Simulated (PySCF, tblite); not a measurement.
# C3H5NO: metal-cation adducts, NMR shifts, part 3 of 4

tblite 0.8.0 and PySCF 2.14.0. Atoms count from 0. The steps go on from the part before.

## 16. Harmonic vibrations with GFN2-xTB

The job: settings as JSON, then the geometry in Å.

```
{"job": {"kind": "ir", "xc": "GFN2-xTB", "basis": "xTB"}, "charge": 1, "multiplicity": 1}
C     -2.015078    -0.259825    -0.345786
C     -0.848801     0.203386     0.079702
N      0.363460    -0.277594    -0.428279
C      1.555241     0.143035    -0.105712
O      1.766722     1.097090     0.721004
H     -2.095053    -1.022274    -1.103810
H     -2.937845     0.117526     0.056586
H     -0.755933     0.971268     0.837751
H      0.278639    -1.021547    -1.118657
H      2.412611    -0.332762    -0.581856
Al     1.951137     2.545936     1.629167
```

Standard output:

```text
mode    cm-1     km/mol
  1      86.5      1.16
  2     112.0     12.26
  3     154.3     20.21
  4     260.9      7.40
  5     370.4     32.57
  6     397.1      7.51
  7     547.1     10.25
  8     675.8      5.87
  9     752.9     72.27
 10     764.2      7.69
 11     868.5      1.01
 12     898.1      0.54
 13     905.5      2.76
 14     988.6     70.71
 15    1104.0     16.40
 16    1185.6     15.71
 17    1245.5      3.40
 18    1303.3      9.71
 19    1338.8     12.05
 20    1379.5     25.30
 21    1586.2    457.07
 22    1653.7      6.00
 23    2976.9     10.61
 24    3045.2      5.02
 25    3107.0      9.60
 26    3156.8     12.34
 27    3320.1    110.63
ZPE 204.470  H(298)-E 224.955  G(298)-E 122.642 kJ/mol  S 343.16 J/(mol K)
```

Which atoms move in the most intense modes:

| cm⁻¹ | km/mol | atoms |
| --- | --- | --- |
| 154 | 20.2 | O4 46 %, N2 24 % |
| 370 | 32.6 | C3 25 %, H9 23 %, N2 17 %, O4 14 % |
| 753 | 72.3 | H8 68 %, N2 16 % |
| 989 | 70.7 | H5 44 %, H7 39 % |
| 1104 | 16.4 | C1 25 %, N2 23 % |
| 1380 | 25.3 | H6 28 %, H5 27 %, H8 15 % |
| 1586 | 457.1 | C3 57 %, N2 34 % |
| 3320 | 110.6 | H8 93 % |

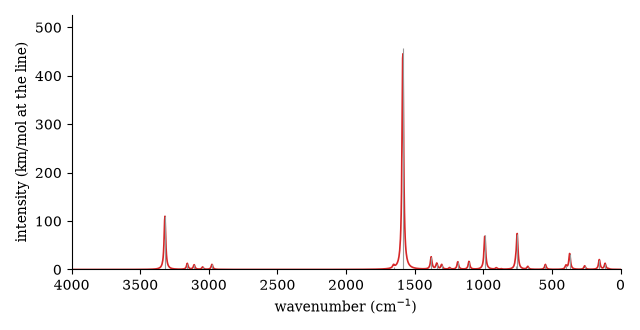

The infrared spectrum from these modes, unscaled. Lines are broadened to a width of 14 cm⁻¹ (Lorentzian).

## 17. Geometry optimisation at PBE0-D3(BJ)/def2-SVP

This step treats C3H5AlNO+, `C=CNC=O.[Al+]`.

Settings changed since step 16:

```diff
@@ -1,2 +1,2 @@
-{"job": {"kind": "ir", "xc": "GFN2-xTB", "basis": "xTB"}, "charge": 1, "multiplicity": 1}
+{"job": {"xc": "PBE0", "basis": "def2-SVP", "d3": "d3bj", "grid": 1, "kind": "geom"}, "charge": 1, "multiplicity": 1}
 C     -2.015078    -0.259825    -0.345786
```

Standard output:

```text
step   0  E = -488.85672332  max force = 0.046156
step   1  E = -488.86268489  max force = 0.013878
step   2  E = -488.86346558  max force = 0.004913
step   3  E = -488.86365839  max force = 0.001633
step   4  E = -488.86384252  max force = 0.001604
step   5  E = -488.86410477  max force = 0.002538
step   6  E = -488.86414555  max force = 0.002635
step   7  E = -488.86425046  max force = 0.000726
step   8  E = -488.86425951  max force = 0.000330
optimisation converged
```

It took 36 s on 1 thread of Arm Neoverse V2, shared host.

Relaxation path:

| step | energy from step 0 (eV) | largest force component (eV/Å) |
| --- | --- | --- |
| 0 | 0.0000 | 2.3734 |
| 1 | -0.1622 | 0.7136 |
| 2 | -0.1835 | 0.2526 |
| 3 | -0.1887 | 0.0840 |
| 4 | -0.1937 | 0.0825 |
| 5 | -0.2009 | 0.1305 |
| 6 | -0.2020 | 0.1355 |
| 7 | -0.2048 | 0.0373 |
| 8 | -0.2051 | 0.0170 |

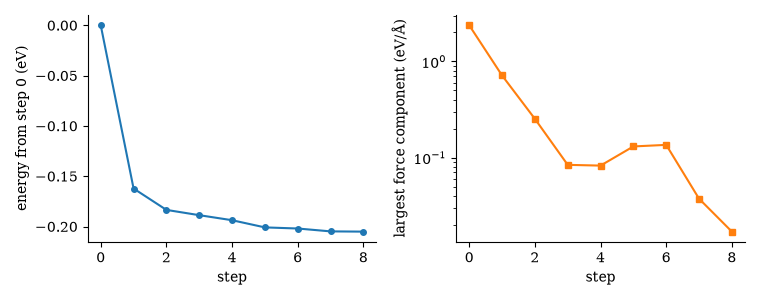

Energy and force, step by step.

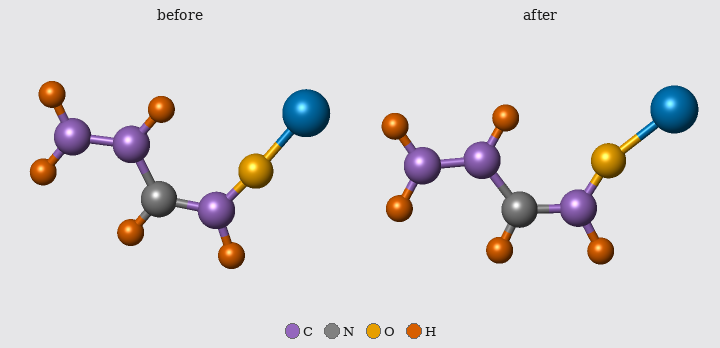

Before and after, at one scale.

Distances of close pairs at the start and the end, largest changes first:

| bond | before (Å) | after (Å) | change (Å) |
| --- | --- | --- | --- |
| O4–Al10 | 1.720 | 1.870 | +0.150 |
| C3–O4 | 1.280 | 1.262 | -0.018 |
| C0–H5 | 1.078 | 1.094 | +0.016 |
| C0–H6 | 1.075 | 1.091 | +0.016 |
| C3–H9 | 1.090 | 1.101 | +0.011 |
| C1–N2 | 1.400 | 1.408 | +0.008 |
| C1–H7 | 1.083 | 1.090 | +0.007 |
| N2–C3 | 1.304 | 1.311 | +0.007 |

The final coordinates are the input of the step that follows.

| at the end point | value |
| --- | --- |
| rotational constants (GHz, main isotopes) | 9.458, 1.231, 1.089 |

## 18. Single point (C3H5AlNO+): wB97X-D3(BJ)/def2-TZVP

Geometry: PBE0-D3(BJ)/def2-SVP.

The job: settings as JSON, then the geometry in Å.

```
{"job": {"kind": "sp", "xc": "wB97X", "basis": "def2-TZVP", "d3": "d3bj", "grid": 2}, "charge": 1, "multiplicity": 1}
C     -1.931430    -0.711606    -0.333888
C     -0.907872     0.071296     0.003427
N      0.416053    -0.220536    -0.375989
C      1.477072     0.489609    -0.076058
O      1.425892     1.546757     0.611866
H     -1.808631    -1.625945    -0.921864
H     -2.941919    -0.445868    -0.020130
H     -1.013756     0.985029     0.588793
H      0.569789    -1.057566    -0.936669
H      2.439642     0.116700    -0.458951
Al     1.975530     3.047417     1.582020
```

Standard output:

```text
coarse grid: 10136 points
cycle   1  E = -489.5945766736  dE =  1.213e+00  |g| = 7.704e-01  |ddm| = 2.400e+00
cycle   2  E = -489.5555959562  dE =  3.898e-02  |g| = 9.711e-01  |ddm| = 8.895e-01
cycle   3  E = -489.7188006617  dE = -1.632e-01  |g| = 7.870e-02  |ddm| = 4.838e-01
cycle   4  E = -489.7198765877  dE = -1.076e-03  |g| = 4.617e-02  |ddm| = 8.604e-02
cycle   5  E = -489.7203792712  dE = -5.027e-04  |g| = 8.239e-03  |ddm| = 3.670e-02
cycle   6  E = -489.7204009858  dE = -2.171e-05  |g| = 2.254e-03  |ddm| = 1.057e-02
cycle   7  E = -489.7204040245  dE = -3.039e-06  |g| = 9.881e-04  |ddm| = 4.570e-03
final grid: 94576 points
cycle   8  E = -489.7093690652  dE = -4.042e-05  |g| = 4.519e-03  |ddm| = 3.638e-02
cycle   9  E = -489.7093688758  dE =  1.893e-07  |g| = 4.464e-03  |ddm| = 4.899e-03
cycle  10  E = -489.7093719507  dE = -3.075e-06  |g| = 7.213e-04  |ddm| = 2.275e-03
cycle  11  E = -489.7093720403  dE = -8.966e-08  |g| = 1.662e-04  |ddm| = 4.451e-04
cycle  12  E = -489.7093720475  dE = -7.188e-09  |g| = 5.743e-05  |ddm| = 1.752e-04
converged SCF energy = -489.7093720475
```

Wall time 9.8 s (1 thread of Arm Neoverse V2, shared host).

## 19. Geometry optimisation with GFN2-xTB

This step treats C3H5LiNO+, `C=CNC=O.[Li+]`.

The job: settings as JSON, then the geometry in Å.

```
{"job": {"kind": "relax", "xc": "GFN2-xTB", "basis": "xTB"}, "charge": 1, "multiplicity": 1}
C     -1.789200     0.188000    -0.300100
C     -0.610700     0.206500     0.258800
N      0.595800    -0.208200    -0.331600
C      1.791600    -0.174900     0.273600
O      1.976300     0.154500     1.444600
H     -1.969300    -0.135700    -1.335800
H     -2.678700     0.531900     0.255300
H     -0.428100     0.532300     1.317700
H      0.552200    -0.523400    -1.298000
H      2.601600    -0.547900    -0.371900
Li    -1.990300     2.086000    -1.211800
```

Standard output:

```text
step      E/eV     max force
  0    -429.70103    3.655
  1    -429.77181    4.192
  2    -429.90943    1.161
  3    -429.93316    1.154
  4    -429.95868    0.586
  5    -429.99946    0.545
  6    -430.01503    0.445
  7    -430.02302    0.300
  8    -430.03024    0.272
  9    -430.03631    0.363
 10    -430.04077    0.240
 11    -430.04399    0.184
 12    -430.04656    0.192
 13    -430.04829    0.183
 14    -430.04908    0.085
 15    -430.04949    0.060
 16    -430.04996    0.096
 17    -430.05073    0.163
 18    -430.05184    0.180
 19    -430.05306    0.122
 20    -430.05417    0.093
 21    -430.05524    0.105
 22    -430.05656    0.150
 23    -430.05831    0.158
 24    -430.06003    0.121
 25    -430.06135    0.090
 26    -430.06245    0.096
 27    -430.06342    0.087
 28    -430.06413    0.061
 29    -430.06458    0.051
 30    -430.06492    0.051
 31    -430.06531    0.061
 32    -430.06584    0.078
 33    -430.06657    0.088
 34    -430.06742    0.091
 35    -430.06835    0.101
 36    -430.06933    0.109
 37    -430.07015    0.095
 38    -430.07075    0.082
 39    -430.07122    0.052
 40    -430.07176    0.082
 41    -430.07216    0.098
 42    -430.07275    0.074
 43    -430.07325    0.046
 44    -430.07362    0.052
 45    -430.07393    0.081
 46    -430.07431    0.087
 47    -430.07471    0.057
 48    -430.07508    0.056
 49    -430.07549    0.091
 50    -430.07599    0.113
 51    -430.07640    0.091
 52    -430.07674    0.048
 53    -430.07709    0.052
 54    -430.07761    0.072
 55    -430.07894    0.180
 56    -430.07911    0.488
 57    -430.08544    0.212
 58    -430.09923    0.311
 59    -430.08582    0.212
 60    -430.07639    0.473
 61    -430.08561    0.202
 62    -430.09733    0.516
 63    -430.08349    0.348
 64    -430.07317    0.641
 65    -430.08484    0.296
 66    -430.09873    0.523
 67    -430.08423    0.338
 68    -430.07339    0.625
 69    -430.08484    0.336
 70    -430.09886    0.571
 71    -430.08412    0.374
 72    -430.07273    0.649
 73    -430.08466    0.370
 74    -430.09928    0.591
 75    -430.08437    0.383
 76    -430.07268    0.648
 77    -430.08465    0.389
 78    -430.09945    0.611
 79    -430.08445    0.398
 80    -430.07257    0.651
 81    -430.08464    0.404
 82    -430.09962    0.624
 83    -430.08455    0.409
 84    -430.07258    0.649
 85    -430.08466    0.415
 86    -430.09972    0.635
 87    -430.08462    0.419
 88    -430.07262    0.647
 89    -430.08470    0.424
 90    -430.09980    0.643
 91    -430.08469    0.427
 92    -430.07270    0.645
 93    -430.08474    0.430
 94    -430.09984    0.649
 95    -430.08476    0.433
 96    -430.07280    0.643
 97    -430.08479    0.436
 98    -430.09986    0.654
 99    -430.08482    0.438
100    -430.07292    0.639
101    -430.08484    0.440
102    -430.09986    0.657
103    -430.08488    0.440
104    -430.07305    0.634
105    -430.08489    0.441
106    -430.09983    0.657
107    -430.08493    0.443
108    -430.07319    0.631
109    -430.08493    0.444
110    -430.09980    0.657
111    -430.08500    0.445
112    -430.07334    0.628
113    -430.08499    0.445
114    -430.09975    0.655
115    -430.08506    0.445
116    -430.07352    0.625
117    -430.05679    1.196
118    -430.07877    0.400
119    -430.09257    0.306
120    -430.11062    0.571
121    -430.09274    0.373
122    -430.08347    0.082
123    -430.07297    0.737
124    -430.08407    0.124
125    -430.09069    0.261
126    -430.08289    0.166
127    -430.06341    0.953
128    -430.08326    0.063
129    -430.08235    0.172
130    -430.08331    0.053
131    -430.08305    0.052
132    -430.08398    0.085
133    -430.08441    0.113
134    -430.08610    0.192
135    -430.09121    0.385
136    -430.08071    0.510
137    -430.09547    0.417
138    -430.08416    0.388
139    -430.07575    0.545
140    -430.08587    0.381
141    -430.09897    0.464
142    -430.08704    0.357
143    -430.07932    0.388
144    -430.08746    0.326
145    -430.09904    0.444
146    -430.08773    0.313
147    -430.08024    0.343
148    -430.08788    0.284
149    -430.09898    0.412
150    -430.08797    0.282
151    -430.08051    0.321
152    -430.08802    0.273
153    -430.09893    0.401
154    -430.08805    0.270
155    -430.08062    0.312
156    -430.08806    0.266
157    -430.09887    0.394
158    -430.08807    0.264
159    -430.08067    0.315
160    -430.08807    0.263
161    -430.09882    0.390
162    -430.08808    0.261
163    -430.08073    0.316
164    -430.06755    0.913
165    -430.08133    0.248
166    -430.08659    0.169
167    -430.09663    0.261
168    -430.08676    0.150
169    -430.07887    0.278
170    -430.08643    0.348
171    -430.09614    0.172
172    -430.06745    1.086
173    -430.09223    0.554
174    -430.11578    0.641
175    -430.06202    1.347
176    -430.10068    1.077
177    -430.15197    0.783
178    -430.09841    1.111
179    -430.07734    1.046
180    -430.06336    1.180
181    -430.07737    1.068
182    -430.04852    1.652
183    -430.07006    1.375
184    -430.08932    1.309
185    -430.07330    1.212
186    -430.06164    1.120
187    -430.04737    1.210
188    -430.06532    1.002
189    -430.08389    0.869
190    -430.10238    0.899
191    -430.08525    0.789
192    -430.07170    0.831
193    -430.08444    0.780
194    -430.09452    0.952
195    -430.08188    0.818
196    -430.06485    1.014
197    -430.08031    0.945
198    -430.06265    1.090
199    -430.00589    2.088
200    -430.02767    1.691
201    -429.96263    2.500
202    -430.04229    1.428
203    -430.07742    0.306
204    -430.08927    0.149
205    -430.10523    0.335
206    -430.08967    0.137
207    -430.07893    0.271
208    -430.08966    0.142
209    -430.10501    0.254
210    -430.08976    0.147
211    -430.07913    0.295
212    -430.08986    0.143
213    -430.10485    0.297
214    -430.08694    0.312
215    -430.10307    0.346
216    -430.08915    0.241
217    -430.07867    0.367
218    -430.08973    0.175
219    -430.10435    0.264
220    -430.08985    0.162
221    -430.07853    0.351
222    -430.08996    0.151
223    -430.10423    0.288
224    -430.08970    0.218
225    -430.07818    0.377
226    -430.09013    0.178
227    -430.10394    0.493
228    -429.97978    2.729
229    -430.10422    0.621
230    -430.10362    0.494
231    -430.10507    0.671
232    -430.10539    0.694
233    -430.10531    0.657
234    -430.10235    0.614
235    -430.11649    0.712
236    -430.10447    0.571
237    -430.09189    0.163
238    -430.10627    0.542
239    -430.12084    0.743
240    -430.10693    0.564
241    -430.09159    0.362
242    -430.10715    0.540
243    -430.11821    0.691
244    -430.12734    0.763
245    -430.11918    0.708
246    -430.10787    0.718
247    -430.11928    0.665
248    -430.12456    0.769
249    -430.12937    1.175
250    -430.12437    0.774
251    -430.12061    0.584
252    -430.12233    0.929
253    -430.11680    0.643
254    -430.09518    0.836
255    -430.11264    0.512
256    -430.11169    0.892
257    -430.11973    0.751
258    -430.14397    0.841
259    -430.03087    1.709
260    -430.15852    0.981
261    -430.17912    1.522
262    -430.19790    1.923
263    -430.21720    2.071
264    -430.25086    2.611
265    -430.26321    2.045
266    -430.30547    2.311
267    -430.32469    2.608
268    -430.34305    2.836
269    -430.36491    2.918
270    -430.37503    2.762
271    -430.37461    2.664
272    -430.37454    2.696
273    -430.37472    2.701
274    -430.37362    2.879
275    -430.39205    2.768
276    -430.40664    2.674
277    -430.44083    3.508
278    -430.47675    3.269
279    -430.59927    3.396
280    -430.76790    3.262
281    -430.86390    3.161
282    -430.93134    2.960
283    -431.07201    3.737
284    -431.13847    3.359
285    -431.19502    2.906
286    -431.24608    2.174
287    -431.28605    1.828
288    -431.32168    1.324
289    -431.36528    0.990
290    -431.38885    0.705
291    -431.41482    0.471
292    -431.43974    0.329
293    -431.45510    0.333
294    -431.46900    0.316
295    -431.47877    0.271
296    -431.48625    0.352
297    -431.49315    0.240
298    -431.50421    0.304
299    -431.50937    0.258
300    -431.51551    0.173
301    -431.51916    0.174
302    -431.52379    0.258
303    -431.53063    0.378
304    -431.54095    0.496
305    -431.55244    0.485
306    -431.56450    0.323
307    -431.57404    0.280
308    -431.58043    0.232
309    -431.58552    0.321
310    -431.58671    0.492
311    -431.59647    0.420
312    -431.60068    0.467
313    -431.60717    0.404
314    -431.61215    0.200
315    -431.61563    0.256
316    -431.61753    0.208
317    -431.61971    0.204
318    -431.62335    0.150
319    -431.62640    0.164
320    -431.62804    0.152
321    -431.62933    0.094
322    -431.63023    0.076
323    -431.63076    0.107
324    -431.63109    0.049
325    -431.63124    0.030
326    -431.63130    0.013
327    -431.63131    0.011
328    -431.63131    0.005
```

The steps of the relaxation: (not every step is listed) (the energy doesn't fall at every step)

| step | energy from step 0 (eV) | largest force (eV/Å) |
| --- | --- | --- |
| 0 | 0.0000 | 3.6550 |
| 1 | -0.0708 | 4.1917 |
| 2 | -0.2084 | 1.1610 |
| 3 | -0.2321 | 1.1539 |
| 4 | -0.2577 | 0.5860 |
| 5 | -0.2984 | 0.5446 |
| 6 | -0.3140 | 0.4446 |
| 7 | -0.3220 | 0.2999 |
| 8 | -0.3292 | 0.2718 |
| 39 | -0.3702 | 0.0524 |
| 70 | -0.3978 | 0.5712 |
| 101 | -0.3838 | 0.4403 |
| 132 | -0.3829 | 0.0846 |
| 163 | -0.3797 | 0.3162 |
| 194 | -0.3935 | 0.9516 |
| 225 | -0.3771 | 0.3772 |
| 256 | -0.4107 | 0.8923 |
| 287 | -1.5850 | 1.8281 |
| 318 | -1.9223 | 0.1502 |
| 323 | -1.9297 | 0.1069 |
| 324 | -1.9301 | 0.0492 |
| 325 | -1.9302 | 0.0300 |
| 326 | -1.9303 | 0.0130 |
| 327 | -1.9303 | 0.0107 |
| 328 | -1.9303 | 0.0051 |

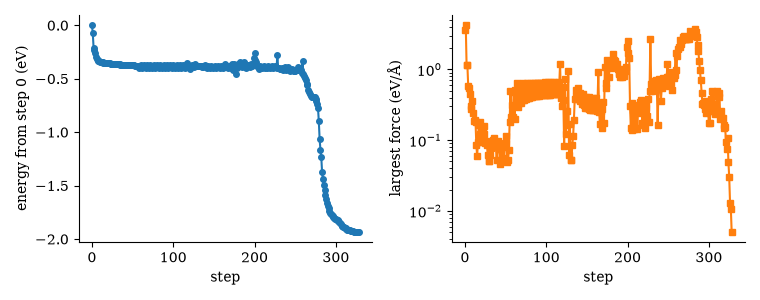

Energy and largest force along the relaxation.

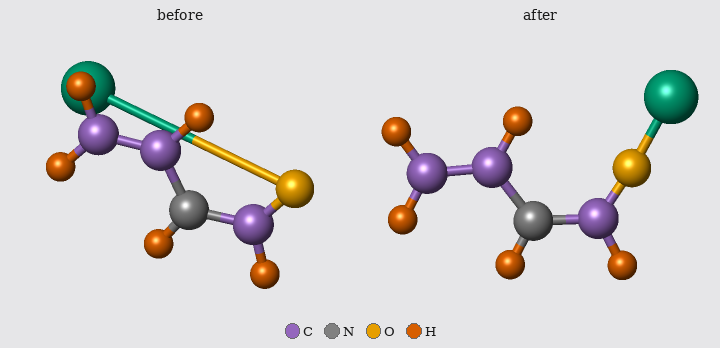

Before and after, at one scale.

Distances of close pairs at the start and the end, largest changes first:

| bond | before (Å) | after (Å) | change (Å) |
| --- | --- | --- | --- |
| O4–Li10 | 5.150 | 1.664 | -3.486 |
| C0–Li10 | 2.115 | 5.191 | +3.076 |
| C1–H7 | 1.123 | 1.083 | -0.040 |
| C0–H6 | 1.104 | 1.074 | -0.030 |
| C0–H5 | 1.100 | 1.078 | -0.022 |
| N2–C3 | 1.341 | 1.319 | -0.022 |
| C0–C1 | 1.304 | 1.322 | +0.018 |
| C3–O4 | 1.230 | 1.244 | +0.013 |

The next job starts from the end point, and lists it.

## 20. Vibrational analysis with GFN2-xTB

The job: settings as JSON, then the geometry in Å.

```
{"job": {"kind": "ir", "xc": "GFN2-xTB", "basis": "xTB"}, "charge": 1, "multiplicity": 1}
C     -2.023957    -0.227744    -0.936175
C     -0.997072     0.199781    -0.221427
N      0.324021    -0.161613    -0.515676
C      1.392388     0.228359     0.152417
O      1.378479     0.977554     1.145202
H     -1.900403    -0.878131    -1.786339
H     -3.029179     0.061447    -0.692211
H     -1.098307     0.854178     0.635833
H      0.438701    -0.776066    -1.315074
H      2.347126    -0.156253    -0.224065
Li     1.219481     1.987604     2.458340
```

Standard output:

```text
mode    cm-1     km/mol
  1     106.0     65.17
  2     108.2     10.87
  3     161.3     84.46
  4     233.9     30.50
  5     339.9     48.27
  6     410.9     10.71
  7     575.1    123.55
  8     673.3      4.84
  9     706.3     78.79
 10     760.6     25.60
 11     885.4      1.55
 12     902.1      2.91
 13     907.8      1.64
 14     986.8     59.33
 15    1113.6     25.87
 16    1213.9      8.50
 17    1244.0      9.92
 18    1341.8     20.62
 19    1369.4     13.12
 20    1432.1     49.70
 21    1641.4    886.36
 22    1682.3    123.32
 23    2898.4     14.60
 24    3038.4     19.82
 25    3112.2      5.71
 26    3164.2      3.94
 27    3370.8     44.78
ZPE 205.639  H(298)-E 226.138  G(298)-E 126.209 kJ/mol  S 335.17 J/(mol K)
```

The strongest bands and the atoms that carry them (share of the mass-weighted mode):

| cm⁻¹ | km/mol | atoms |
| --- | --- | --- |
| 106 | 65.2 | Li10 70 %, C0 10 % |
| 161 | 84.5 | O4 41 %, Li10 30 %, N2 19 % |
| 575 | 123.5 | Li10 74 % |
| 706 | 78.8 | H8 71 %, N2 16 % |
| 987 | 59.3 | H5 45 %, H7 43 % |
| 1432 | 49.7 | N2 35 %, H8 19 %, C3 16 %, O4 10 % |
| 1641 | 886.4 | C3 60 %, O4 20 % |
| 1682 | 123.3 | C1 46 %, C0 37 % |

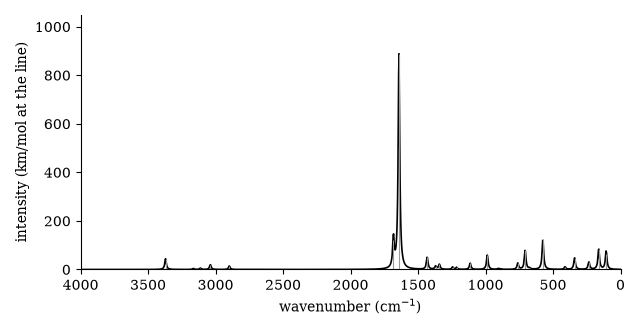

The infrared spectrum from these modes, unscaled. Lines are broadened to a width of 14 cm⁻¹ (Lorentzian).

## 21. Optimising the geometry at PBE0-D3(BJ)/def2-SVP

This step treats C₃H₅LiNO+, `C=CNC=O.[Li+]`.

Settings changed since step 20:

```diff
@@ -1,2 +1,2 @@
-{"job": {"kind": "ir", "xc": "GFN2-xTB", "basis": "xTB"}, "charge": 1, "multiplicity": 1}
+{"job": {"xc": "PBE0", "basis": "def2-SVP", "d3": "d3bj", "grid": 1, "kind": "geom"}, "charge": 1, "multiplicity": 1}
 C     -2.023957    -0.227744    -0.936175
```

Standard output:

```text
step   0  E = -254.17561391  max force = 0.010851
step   1  E = -254.17774208  max force = 0.002912
step   2  E = -254.17803147  max force = 0.001260
step   3  E = -254.17812488  max force = 0.000692
step   4  E = -254.17813122  max force = 0.000388
optimisation converged
```

It took 14 s on 1 thread of Arm Neoverse V2, shared host.

Relaxation path:

| step | energy from step 0 (eV) | largest force component (eV/Å) |
| --- | --- | --- |
| 0 | 0.0000 | 0.5580 |
| 1 | -0.0579 | 0.1497 |
| 2 | -0.0658 | 0.0648 |
| 3 | -0.0683 | 0.0356 |
| 4 | -0.0685 | 0.0200 |

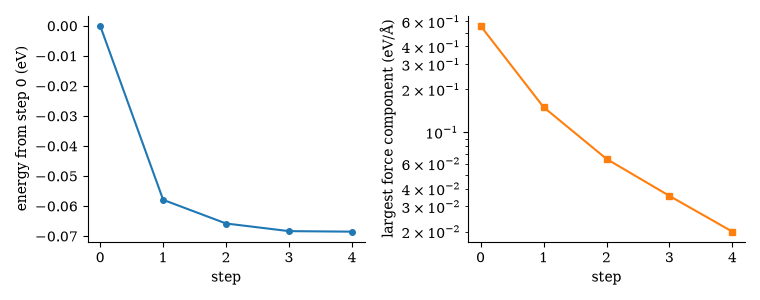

Energy and largest force along the relaxation.

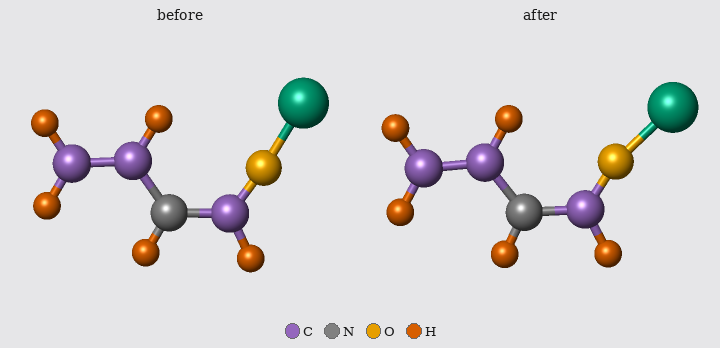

The geometry before (left) and after (right).

Close pairs (by a distance rule), those that changed most:

| bond | before (Å) | after (Å) | change (Å) |
| --- | --- | --- | --- |
| O4–Li10 | 1.664 | 1.716 | +0.051 |
| C0–H6 | 1.074 | 1.090 | +0.016 |
| C0–H5 | 1.078 | 1.094 | +0.016 |
| C0–C1 | 1.322 | 1.332 | +0.010 |
| C3–H9 | 1.096 | 1.105 | +0.009 |
| C1–H7 | 1.083 | 1.090 | +0.007 |
| N2–C3 | 1.319 | 1.325 | +0.006 |
| C1–N2 | 1.401 | 1.404 | +0.003 |

The next job starts from the end point, and lists it.

| at the end point | value |
| --- | --- |
| point group (found at 0.08 Å tolerance) | Cs |
| rotational constants (GHz, main isotopes) | 12.086, 2.167, 1.838 |

[end of part 3 of 4]
